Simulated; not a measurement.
## Run report: TaGe$_{4}$, geometry relaxation (part 1 of 2)

- system: TaGe$_{4}$ (P-6m2, 5 atoms in the cell)
- method: DFT PBE, scalar-relativistic, plane waves, PAW, no spin polarisation

The structure was made by a generator, so it may or may not be a known phase. Figures and captions count atoms from 1; the log counts them from 0 in places.

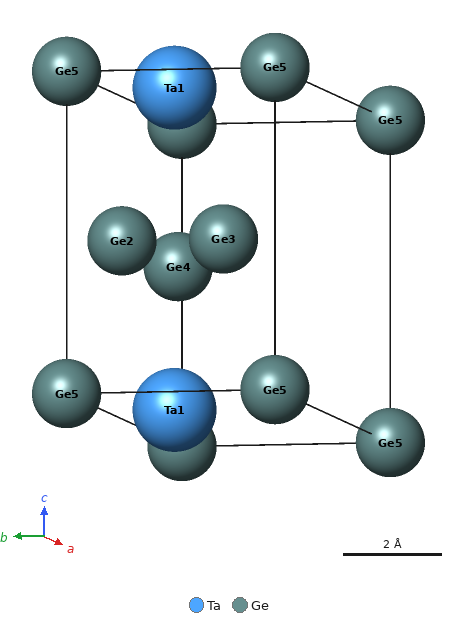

**Figure 1.** The structure as given in the input (spheres-only view of the cell of the calculation, seen at an oblique angle; atoms are numbered from 1 in the order of the input). An atom can appear more than once, as a periodic image.

The input
```yaml
crystal:
  lattice:
    - [4.27839977, 0.0, 0.0]
    - [-2.13919989, 3.70520289, 0.0]
    - [0.0, 0.0, 6.93333389]
  atoms:
    - { symbol: Ta, position: [0.33333333, 0.66666667, 0.0] }
    - { symbol: Ge, position: [0.17091215, 0.82908785, 0.5] }
    - { symbol: Ge, position: [0.17091215, 0.3418243, 0.5] }
    - { symbol: Ge, position: [0.6581757, 0.82908785, 0.5] }
    - { symbol: Ge, position: [0.0, 0.0, 0.0] }
basis:
  ecutwfc: 420
kpoints:
  mp_grid: { grid: [6, 6, 4] }
hamiltonian:
  xc: pbe
scf:
  occupations: { method: gaussian, width: 0.1 }
  lower_state_search: "off"
output:
  forces: true
  stress: true
  eigenvalues: true
relax:
  adjacent_minimum: "off"
  f_tol: 0.04
  max_steps: 70
  cell: { stress_tol: 0.4 }
```

Launched with:
```bash
dft run input.yaml --threads 1 --pin off --max-ram 2560MiB --backend cpu --events-out ev --progress --plain --runs-dir out
```

Log
```
Engine: dft, aarch64-unknown-linux-gnu
Pseudopotentials: kind: paw
Pseudopotential: Ta, paw, valence charge 13, recommended cutoff 420 eV (normal), Ta.paw
Pseudopotential: Ge, paw, valence charge 14, recommended cutoff 420 eV (normal), Ge.paw
Functional definition: PBE
  parameter kappa = 0.804
  parameter beta = 0.06672455060314922
  exchange = pbe_x(kappa = kappa, mu = beta*pi^2/3)
  correlation = pbe_c(beta = beta)
Crystal: 5 atoms, lattice volume = 109.910 Å³
Basis set: ecut = 420 eV, 2165 PW (Γ), exchange–correlation on 60×60×96 points (8 copies of the dense FFT grid, shifted against one another)
Bands: 42, of which v1, the nominal top of the filled ones, is band 35 counted from 1 (34 counted from 0)
Symmetry: 12 space group operations
Space group: P-6m2 (ITA 187), of the structure as read, at distance tolerance 4.8e-5 Å
k-points: 21 of 144 (time reversal used)
Non-local potential: Ta, projectors of the file, l = 0: 3, l = 1: 2, l = 2: 2, l = 3: 1
Non-local potential: Ge, projectors of the file, l = 0: 2, l = 1: 2, l = 2: 3, l = 3: 1
PAW form: soft (Blöchl's): semilocal exchange-correlation on the pseudo side does not see the compensation charge
PAW one-centre angular grid: Ta, 590 points (default); XC on 64 Gauss nodes
PAW one-centre angular grid: Ge, 590 points (default); XC on 64 Gauss nodes
Initial density: superposition of atomic densities (neutral atoms: chi_scale 0, normalization atom), corrected by the library's trained network
Initial wavefunctions: pseudopotential atomic-orbital guess
Functional: x = pbe(κ = 0.804, μ = 0.2195149727645171), c = pbe(β = 0.06672455060314922)
SCF iter   1: F=—  HF=-27101.677609 eV  |F-HF|=—  |Δ(HF+E_count)|=         —  Δρ=5.47e-3  dr2=4.16e-2  ethr=1.77e-3  ⟨swp⟩=6.3  Hψ=3740  notcnv=0
preconditioner: auto → LDOS  [metal: Δε(μ)=0.019 eV  Ē_g=20.388 eV  σ=0.100 eV  W_gap=0.11  n_scr=34 (ndim 8)  ℏωp=27.7 eV  f_vac=0.042  D(μ)=5.49/eV (n_scr^D=42)  β→1.0]
SCF iter   2: F=—  HF=-27101.681274 eV  |F-HF|=—  |Δ(HF+E_count)|=   3.67e-3  Δρ=2.34e-3  dr2=9.10e-3  ethr=6.03e-5  ⟨swp⟩=2.1  Hψ=1377  notcnv=0  defer=12
SCF iter   3: F=—  HF=-27101.680966 eV  |F-HF|=—  |Δ(HF+E_count)|=   3.08e-4  Δρ=1.44e-3  dr2=2.71e-3  ethr=1.32e-5  ⟨swp⟩=2.0  Hψ=1586  notcnv=0  defer=12
SCF iter   4: F=—  HF=-27101.680192 eV  |F-HF|=—  |Δ(HF+E_count)|=   7.74e-4  Δρ=2.84e-4  dr2=5.69e-5  ethr=3.93e-6  ⟨swp⟩=2.0  Hψ=1500  notcnv=0  defer=12
SCF iter   5: F=—  HF=-27101.680258 eV  |F-HF|=—  |Δ(HF+E_count)|=   6.59e-5  Δρ=1.48e-4  dr2=2.81e-5  ethr=8.25e-8  ⟨swp⟩=2.0  Hψ=1554  notcnv=0  defer=12
SCF iter   6: F=—  HF=-27101.680255 eV  |F-HF|=—  |Δ(HF+E_count)|=   2.94e-6  Δρ=4.74e-5  dr2=1.83e-6  ethr=4.07e-8  ⟨swp⟩=2.0  Hψ=1495  notcnv=0  defer=12
SCF iter   7: F=—  HF=-27101.680255 eV  |F-HF|=—  |Δ(HF+E_count)|=   4.42e-7  Δρ=1.51e-5  dr2=2.38e-7  ethr=2.65e-9  ⟨swp⟩=2.0  Hψ=1503  notcnv=0  defer=12
SCF iter   8: F=-27101.680255 eV  HF=-27101.680255 eV  |F-HF|=2.85e-8  |Δ(HF+E_count)|=   9.83e-8  Δρ=5.11e-6  dr2=4.36e-8  ethr=1.45e-10  ⟨swp⟩=8.3  Hψ=3084  notcnv=0
SCF 1 converged in 8 iterations: F = -27101.680255 eV  dr2 = 4.36e-8
  greatest PAW one-centre occupation: 0.999 electrons in one spin orbital (limit 2), on the Ta atom at site 0 (counted from 0), in its partial waves of l = 0
relax step   1: F+E_penalty+E_count = -27101.68025541 eV  Δ(F+E_penalty+E_count) = +0.000e0 eV  max|allowed force component| = 3.841e0 eV/Å  Δτ_max = 0.0000 Å  P = +32.405 GPa  Ω = 109.910 Å³  (8 SCF iters, dr2 threshold 1.00e-7 eV, accepted)
Crystal: 5 atoms, lattice volume = 119.018 Å³
Basis set: ecut = 420 eV, 2321 PW (Γ), exchange–correlation on 60×60×96 points (8 copies of the dense FFT grid, shifted against one another)
Initial density: handed on by an earlier stage of this run
Initial wavefunctions: those handed on with the density
iter 1 solved again at ethr=2.09e-4 eV; its pass at ethr=3.10e-3 eV (dr2=1.44e-1 eV) is discarded
SCF iter   1: F=—  HF=-27104.629873 eV  |F-HF|=—  |Δ(HF+E_count)|=         —  Δρ=9.11e-3  dr2=1.46e-1  ethr=2.09e-4  ⟨swp⟩=1.0  Hψ=4643  notcnv=0
preconditioner: auto → LDOS  [metal: Δε(μ)=0.028 eV  Ē_g=20.002 eV  σ=0.100 eV  W_gap=0.15  n_scr=34 (ndim 8)  ℏωp=26.6 eV  f_vac=0.063  D(μ)=6.26/eV (n_scr^D=54)  β→1.0]
SCF iter   2: F=—  HF=-27104.601667 eV  |F-HF|=—  |Δ(HF+E_count)|=   2.82e-2  Δρ=7.01e-3  dr2=4.75e-2  ethr=2.09e-4  ⟨swp⟩=2.0  Hψ=1751  notcnv=0
SCF iter   3: F=—  HF=-27104.594699 eV  |F-HF|=—  |Δ(HF+E_count)|=   6.97e-3  Δρ=1.70e-3  dr2=4.75e-3  ethr=6.89e-5  ⟨swp⟩=2.0  Hψ=1691  notcnv=0
SCF iter   4: F=—  HF=-27104.594237 eV  |F-HF|=—  |Δ(HF+E_count)|=   4.62e-4  Δρ=5.27e-4  dr2=4.89e-4  ethr=6.89e-6  ⟨swp⟩=1.5  Hψ=993  notcnv=0  defer=1
SCF iter   5: F=—  HF=-27104.594279 eV  |F-HF|=—  |Δ(HF+E_count)|=   4.16e-5  Δρ=2.23e-4  dr2=4.47e-5  ethr=7.08e-7  ⟨swp⟩=2.0  Hψ=1520  notcnv=0  defer=1
SCF iter   6: F=—  HF=-27104.594239 eV  |F-HF|=—  |Δ(HF+E_count)|=   4.03e-5  Δρ=6.77e-5  dr2=1.05e-5  ethr=6.48e-8  ⟨swp⟩=2.0  Hψ=1508  notcnv=0  defer=1
SCF iter   7: F=—  HF=-27104.594240 eV  |F-HF|=—  |Δ(HF+E_count)|=   1.81e-6  Δρ=1.54e-5  dr2=6.18e-7  ethr=1.52e-8  ⟨swp⟩=2.0  Hψ=1009  notcnv=0  defer=1
SCF iter   8: F=-27104.594240 eV  HF=-27104.594240 eV  |F-HF|=6.68e-8  |Δ(HF+E_count)|=   2.62e-8  Δρ=7.50e-6  dr2=1.05e-7  ethr=7.25e-10  ⟨swp⟩=6.4  Hψ=3277  notcnv=0
SCF 2 converged in 8 iterations: F = -27104.594240 eV  dr2 = 1.05e-7
[... from here on the iterations of each SCF are left out, up to the last one ...]
relax step   2: F+E_penalty+E_count = -27104.59424035 eV  Δ(F+E_penalty+E_count) = -2.914e0 eV  max|allowed force component| = 5.739e-3 eV/Å  Δτ_max = 0.0285 Å  P = +13.691 GPa  Ω = 119.018 Å³  energy of the carried Pulay correction = -2.476e-3 eV  (8 SCF iters, dr2 threshold 5.00e-7 eV, accepted)
Crystal: 5 atoms, lattice volume = 120.663 Å³
Basis set: ecut = 420 eV, 2355 PW (Γ), exchange–correlation on 60×60×96 points (8 copies of the dense FFT grid, shifted against one another)
preconditioner: auto → LDOS  [metal: Δε(μ)=0.014 eV  Ē_g=19.874 eV  σ=0.100 eV  W_gap=0.08  n_scr=22 (ndim 8)  ℏωp=26.4 eV  f_vac=0.065  D(μ)=5.96/eV (n_scr^D=54)  β→1.0]
the search or the solves at the SCF's close seem to have found levels that the self-consistency loop had missed (the run counts 1). By its estimate they hold under 1e-12 electrons; where the run keeps them, the occupations were computed again with them
SCF 3 converged in 7 iterations: F = -27106.114533 eV  dr2 = 4.60e-7
relax step   3: F+E_penalty+E_count = -27106.11453338 eV  Δ(F+E_penalty+E_count) = -1.520e0 eV  max|allowed force component| = 2.924e-1 eV/Å  Δτ_max = 0.0038 Å  P = +5.308 GPa  Ω = 120.663 Å³  energy of the carried Pulay correction = -2.902e-3 eV  (7 SCF iters, dr2 threshold 5.00e-7 eV, accepted)
Crystal: 5 atoms, lattice volume = 119.142 Å³
Basis set: ecut = 420 eV, 2271 PW (Γ), exchange–correlation on 60×60×96 points (8 copies of the dense FFT grid, shifted against one another)
preconditioner: auto → LDOS  [metal: Δε(μ)=0.016 eV  Ē_g=19.885 eV  σ=0.100 eV  W_gap=0.09  n_scr=22 (ndim 8)  ℏωp=26.6 eV  f_vac=0.070  D(μ)=5.11/eV (n_scr^D=40)  β→1.0]
SCF 4 converged in 7 iterations: F = -27107.083998 eV  dr2 = 1.53e-7
relax step   4: F+E_penalty+E_count = -27107.08399810 eV  Δ(F+E_penalty+E_count) = -9.695e-1 eV  max|allowed force component| = 2.409e-1 eV/Å  Δτ_max = 0.0004 Å  P = +1.501 GPa  Ω = 119.142 Å³  energy of the carried Pulay correction = -2.508e-3 eV  (7 SCF iters, dr2 threshold 5.00e-7 eV, accepted)
Crystal: 5 atoms, lattice volume = 115.922 Å³
Basis set: ecut = 420 eV, 2227 PW (Γ), exchange–correlation on 60×60×96 points (8 copies of the dense FFT grid, shifted against one another)
preconditioner: auto → LDOS  [metal: Δε(μ)=0.005 eV  Ē_g=19.975 eV  σ=0.100 eV  W_gap=0.03  n_scr=22 (ndim 8)  ℏωp=26.9 eV  f_vac=0.074  D(μ)=6.12/eV (n_scr^D=58)  β→1.0]
SCF 5 converged in 8 iterations: F = -27107.838443 eV  dr2 = 1.81e-8
relax step   5: F+E_penalty+E_count = -27107.83844338 eV  Δ(F+E_penalty+E_count) = -7.544e-1 eV  max|allowed force component| = 2.082e-1 eV/Å  Δτ_max = 0.0016 Å  P = -0.027 GPa  Ω = 115.922 Å³  energy of the carried Pulay correction = -1.657e-3 eV  (8 SCF iters, dr2 threshold 5.00e-7 eV, accepted)
Crystal: 5 atoms, lattice volume = 111.955 Å³
Basis set: ecut = 420 eV, 2173 PW (Γ), exchange–correlation on 60×60×96 points (8 copies of the dense FFT grid, shifted against one another)
preconditioner: auto → LDOS  [metal: Δε(μ)=0.070 eV  Ē_g=20.091 eV  σ=0.100 eV  W_gap=0.38  n_scr=22 (ndim 8)  ℏωp=27.4 eV  f_vac=0.079  D(μ)=3.63/eV (n_scr^D=22)  β→1.0]
SCF 6 converged in 7 iterations: F = -27108.518360 eV  dr2 = 2.56e-7
relax step   6: F+E_penalty+E_count = -27108.51836037 eV  Δ(F+E_penalty+E_count) = -6.799e-1 eV  max|allowed force component| = 1.918e-1 eV/Å  Δτ_max = 0.0028 Å  P = -0.191 GPa  Ω = 111.955 Å³  energy of the carried Pulay correction = -5.736e-4 eV  (7 SCF iters, dr2 threshold 5.00e-7 eV, accepted)
Crystal: 5 atoms, lattice volume = 107.691 Å³
Basis set: ecut = 420 eV, 2099 PW (Γ), exchange–correlation on 60×60×96 points (8 copies of the dense FFT grid, shifted against one another)
preconditioner: auto → LDOS  [metal: Δε(μ)=0.048 eV  Ē_g=20.278 eV  σ=0.100 eV  W_gap=0.27  n_scr=22 (ndim 8)  ℏωp=27.9 eV  f_vac=0.081  D(μ)=4.25/eV (n_scr^D=28)  β→1.0]
SCF 7 converged in 8 iterations: F = -27109.080360 eV  dr2 = 1.35e-8
relax step   7: F+E_penalty+E_count = -27109.08036026 eV  Δ(F+E_penalty+E_count) = -5.620e-1 eV  max|allowed force component| = 7.959e-2 eV/Å  Δτ_max = 0.0048 Å  P = +1.189 GPa  Ω = 107.691 Å³  energy of the carried Pulay correction = +6.343e-4 eV  (8 SCF iters, dr2 threshold 5.00e-7 eV, accepted)
Crystal: 5 atoms, lattice volume = 108.210 Å³
Basis set: ecut = 420 eV, 2147 PW (Γ), exchange–correlation on 60×60×96 points (8 copies of the dense FFT grid, shifted against one another)
preconditioner: auto → LDOS  [metal: Δε(μ)=0.014 eV  Ē_g=20.322 eV  σ=0.100 eV  W_gap=0.08  n_scr=26 (ndim 8)  ℏωp=27.9 eV  f_vac=0.097  D(μ)=5.52/eV (n_scr^D=58)  β→1.0]
SCF 8 converged in 7 iterations: F = -27109.290712 eV  dr2 = 3.35e-7
relax step   8: F+E_penalty+E_count = -27109.29071224 eV  Δ(F+E_penalty+E_count) = -2.104e-1 eV  max|allowed force component| = 6.752e-1 eV/Å  Δτ_max = 0.0137 Å  P = -0.114 GPa  Ω = 108.210 Å³  energy of the carried Pulay correction = +4.848e-4 eV  (7 SCF iters, dr2 threshold 5.00e-7 eV, accepted)
Crystal: 5 atoms, lattice volume = 106.923 Å³
Basis set: ecut = 420 eV, 2123 PW (Γ), exchange–correlation on 60×60×96 points (8 copies of the dense FFT grid, shifted against one another)
preconditioner: auto → LDOS  [metal: Δε(μ)=0.018 eV  Ē_g=20.376 eV  σ=0.100 eV  W_gap=0.10  n_scr=26 (ndim 8)  ℏωp=28.0 eV  f_vac=0.094  D(μ)=5.14/eV (n_scr^D=46)  β→1.0]
SCF 9 converged in 7 iterations: F = -27109.325347 eV  dr2 = 1.47e-7
relax step   9: F+E_penalty+E_count = -27109.32534750 eV  Δ(F+E_penalty+E_count) = -3.464e-2 eV  max|allowed force component| = 2.646e-2 eV/Å  Δτ_max = 0.0203 Å  P = +1.055 GPa  Ω = 106.923 Å³  energy of the carried Pulay correction = +8.571e-4 eV  (7 SCF iters, dr2 threshold 5.00e-7 eV, accepted)
Crystal: 5 atoms, lattice volume = 108.166 Å³
Basis set: ecut = 420 eV, 2135 PW (Γ), exchange–correlation on 60×60×96 points (8 copies of the dense FFT grid, shifted against one another)
preconditioner: auto → LDOS  [metal: Δε(μ)=0.032 eV  Ē_g=20.360 eV  σ=0.100 eV  W_gap=0.18  n_scr=26 (ndim 8)  ℏωp=27.9 eV  f_vac=0.097  D(μ)=5.29/eV (n_scr^D=58)  β→1.0]
SCF 10 converged in 6 iterations: F = -27109.328518 eV  dr2 = 1.55e-7
relax step  10: F+E_penalty+E_count = -27109.32851823 eV  Δ(F+E_penalty+E_count) = -3.171e-3 eV  max|allowed force component| = 4.609e-2 eV/Å  Δτ_max = 0.0010 Å  P = -0.104 GPa  Ω = 108.166 Å³  energy of the carried Pulay correction = +4.975e-4 eV  (6 SCF iters, dr2 threshold 5.00e-7 eV, accepted)
Crystal: 5 atoms, lattice volume = 108.033 Å³
preconditioner: auto → LDOS  [metal: Δε(μ)=0.023 eV  Ē_g=20.352 eV  σ=0.100 eV  W_gap=0.13  n_scr=26 (ndim 8)  ℏωp=27.9 eV  f_vac=0.096  D(μ)=5.25/eV (n_scr^D=58)  β→1.0]
SCF 11 converged in 5 iterations: F = -27109.328766 eV  dr2 = 2.64e-8
relax step  11: F+E_penalty+E_count = -27109.32876584 eV  Δ(F+E_penalty+E_count) = -2.476e-4 eV  max|allowed force component| = 2.686e-3 eV/Å  Δτ_max = 0.0013 Å  P = +0.001 GPa  Ω = 108.033 Å³  energy of the carried Pulay correction = +5.358e-4 eV  (5 SCF iters, dr2 threshold 1.33e-7 eV, accepted)
Basis set: ecut = 420 eV, 2135 PW (Γ), exchange–correlation on 72×72×72 points (8 copies of the dense FFT grid, shifted against one another)
Initial wavefunctions: pseudopotential atomic-orbital guess (no wavefunctions were taken with the density)
preconditioner: auto → LDOS  [metal: Δε(μ)=0.022 eV  Ē_g=20.360 eV  σ=0.100 eV  W_gap=0.12  n_scr=26 (ndim 8)  ℏωp=27.9 eV  f_vac=0.095  D(μ)=5.28/eV (n_scr^D=58)  β→1.0]
SCF 12 converged in 9 iterations: F = -27109.468498 eV  dr2 = 2.83e-10
relax step  12: F+E_penalty+E_count = -27109.46849808 eV  Δ(F+E_penalty+E_count) = -1.397e-1 eV  max|allowed force component| = 1.430e-2 eV/Å  Δτ_max = 0.0000 Å  P = +1.932 GPa  Ω = 108.033 Å³  stress off target by 2.86e0 GPa  SCF on the basis re-selected at this cell (its energy is not comparable with the rows above)  (9 SCF iters)
basis re-selected at this cell: Δ(F+E_penalty+E_count) = -1.397e-1 eV, ΔP = +1.931 GPa vs the last step (what re-selecting the basis moved, of the pressure what is left beyond the Pulay correction that the steps carried, after the strain that the cell walked since its last selection, with what the two solves' SCF thresholds leave and, on support functions, any second-order correction that the steps lacked; it is no measure of the basis error at this ecutwfc). The dense FFT grid was sized anew with the basis: this SCF ran on 36×36×36 points, the steps before it on 30×30×48, so part of this shift can come from that change (see relax.cell in the input reference). This SCF's stress stands 2.86e0 GPa from its target on what of the cell is left free (relax.cell.stress_tol is 4.00e-1 GPa) and its largest allowed force component is 1.43e-2 eV/Å (relax.f_tol is 4.00e-2 eV/Å): not within both, so this SCF does not close the relaxation
Crystal: 5 atoms, lattice volume = 110.320 Å³
Basis set: ecut = 420 eV, 2123 PW (Γ), exchange–correlation on 72×72×72 points (8 copies of the dense FFT grid, shifted against one another)
preconditioner: auto → LDOS  [metal: Δε(μ)=0.020 eV  Ē_g=20.274 eV  σ=0.100 eV  W_gap=0.11  n_scr=26 (ndim 8)  ℏωp=27.6 eV  f_vac=0.102  D(μ)=4.98/eV (n_scr^D=46)  β→1.0]
SCF 13 converged in 7 iterations: F = -27109.503858 eV  dr2 = 7.00e-8
relax step  13: F+E_penalty+E_count = -27109.50385773 eV  Δ(F+E_penalty+E_count) = -3.536e-2 eV  max|allowed force component| = 1.137e-2 eV/Å  Δτ_max = 0.0018 Å  P = +0.497 GPa  Ω = 110.320 Å³  energy of the carried Pulay correction = -4.587e-4 eV  (7 SCF iters, dr2 threshold 5.00e-7 eV, accepted)
Crystal: 5 atoms, lattice volume = 111.473 Å³
Basis set: ecut = 420 eV, 2157 PW (Γ), exchange–correlation on 72×72×72 points (8 copies of the dense FFT grid, shifted against one another)
preconditioner: auto → LDOS  [metal: Δε(μ)=0.033 eV  Ē_g=20.221 eV  σ=0.100 eV  W_gap=0.18  n_scr=26 (ndim 8)  ℏωp=27.5 eV  f_vac=0.105  D(μ)=4.35/eV (n_scr^D=28)  β→1.0]
SCF 14 converged in 6 iterations: F = -27109.508130 eV  dr2 = 1.44e-7
relax step  14: F+E_penalty+E_count = -27109.50812967 eV  Δ(F+E_penalty+E_count) = -4.272e-3 eV  max|allowed force component| = 8.538e-3 eV/Å  Δτ_max = 0.0019 Å  P = -0.015 GPa  Ω = 111.473 Å³  energy of the carried Pulay correction = -6.834e-4 eV  (6 SCF iters, dr2 threshold 5.00e-7 eV, accepted)
Basis set: ecut = 420 eV, 2157 PW (Γ), exchange–correlation on 72×72×64 points (8 copies of the dense FFT grid, shifted against one another)
iter 1 solved again at ethr=1.70e-7 eV; its pass at ethr=3.10e-3 eV (dr2=1.17e-4 eV) is discarded
SCF iter   1: F=—  HF=-27109.485207 eV  |F-HF|=—  |Δ(HF+E_count)|=         —  Δρ=1.09e-3  dr2=7.95e-5  ethr=1.70e-7  ⟨swp⟩=3.0  Hψ=5697  notcnv=0
preconditioner: auto → LDOS  [metal: Δε(μ)=0.030 eV  Ē_g=20.216 eV  σ=0.100 eV  W_gap=0.17  n_scr=26 (ndim 8)  ℏωp=27.5 eV  f_vac=0.102  D(μ)=4.30/eV (n_scr^D=28)  β→1.0]
SCF iter   2: F=—  HF=-27109.508904 eV  |F-HF|=—  |Δ(HF+E_count)|=   2.37e-2  Δρ=8.35e-5  dr2=2.71e-5  ethr=1.15e-7  ⟨swp⟩=2.9  Hψ=1226  notcnv=0
SCF iter   3: F=—  HF=-27109.508867 eV  |F-HF|=—  |Δ(HF+E_count)|=   3.68e-5  Δρ=5.37e-5  dr2=5.94e-6  ethr=3.93e-8  ⟨swp⟩=2.0  Hψ=1082  notcnv=0
SCF iter   4: F=—  HF=-27109.508902 eV  |F-HF|=—  |Δ(HF+E_count)|=   3.56e-5  Δρ=1.96e-5  dr2=1.17e-6  ethr=8.61e-9  ⟨swp⟩=2.0  Hψ=1077  notcnv=0
SCF iter   5: F=—  HF=-27109.508903 eV  |F-HF|=—  |Δ(HF+E_count)|=   8.60e-7  Δρ=9.01e-6  dr2=1.28e-7  ethr=1.70e-9  ⟨swp⟩=2.0  Hψ=1528  notcnv=0
SCF iter   6: F=—  HF=-27109.508903 eV  |F-HF|=—  |Δ(HF+E_count)|=   4.94e-8  Δρ=2.12e-6  dr2=7.70e-9  ethr=1.86e-10  ⟨swp⟩=2.0  Hψ=1528  notcnv=0
SCF iter   7: F=-27109.508903 eV  HF=-27109.508903 eV  |F-HF|=3.64e-11  |Δ(HF+E_count)|=   1.23e-8  Δρ=6.69e-7  dr2=1.17e-9  ethr=4.64e-12  ⟨swp⟩=5.5  Hψ=2938  notcnv=0
SCF 15 converged in 7 iterations: F = -27109.508903 eV  dr2 = 1.17e-9
relax step  15: F+E_penalty+E_count = -27109.50890311 eV  Δ(F+E_penalty+E_count) = -7.734e-4 eV  max|allowed force component| = 8.362e-3 eV/Å  Δτ_max = 0.0000 Å  P = -0.010 GPa  Ω = 111.473 Å³  stress off target by 1.36e-1 GPa  SCF on the basis re-selected at this cell (its energy is not comparable with the rows above)  (7 SCF iters)
```

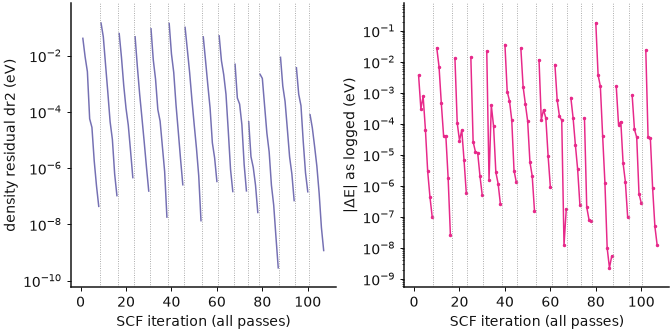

**Figure 2.** Convergence of the self-consistent field: density residual dr2 and size of the energy change against the SCF iteration. The dotted lines part the SCF passes of the relaxation: geometry steps, rejected trials and re-solves on a re-selected basis. The 15 passes take 5 to 9 iterations each, 107 in all.

Time and hardware: the PBE cell relaxation behind this (5 atoms in its input) took 2.8 min on one thread of Arm Neoverse V2, with a peak memory of 0.38 GiB. The host was shared, and the program was a development build.
